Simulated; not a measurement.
# The potential across Sr/Be(0001)

A slab of Sr/Be(0001) between vacuum on both sides (PBE, 8 × 8 k-points in the plane). The curve is the electrostatic potential energy of an electron, averaged over planes parallel to the surface; zero is the Fermi level.

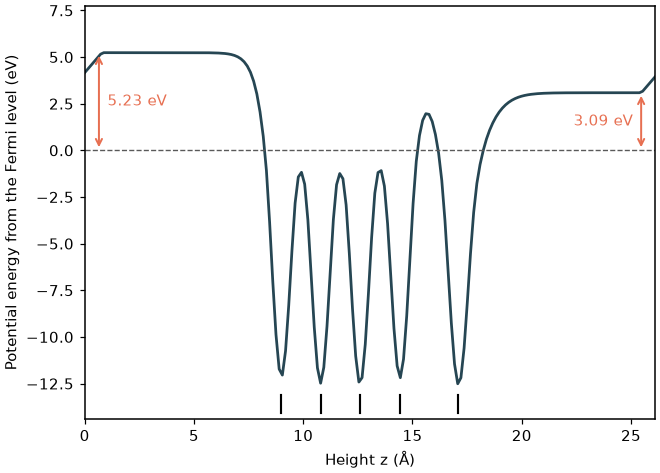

Away from the slab the potential is flat, and its height above the Fermi level is the work function: 3.09 eV on the upper face and 5.23 eV on the lower one. The difference of 2.14 eV is the step that the slab's dipole makes between its two sides. The kink at the cell's edge is the counter-step of the dipole correction. The ticks at the foot mark the five atomic layers, the adsorbate among them, 8.1 Å from the first to the last. There is one Sr atom to 18.2 Å² of surface. Sr sits on the upper face alone, at bridge sites; whether it would rather sit elsewhere isn't told here. The lower face is bare. Near the atoms the curve depends on how their cores are smoothed; only its flat parts count here. With so few layers the work function can still change by about a tenth of an eV as the slab grows.

Values given without a source come from calculations.

Cost of the run (relaxation of atoms and DOS, PBE, SrBe16, 17 atoms, k-mesh 8×8×1, cutoff 420 eV): 3.7 min of wall time on 4 threads of Arm Neoverse V1, shared host.
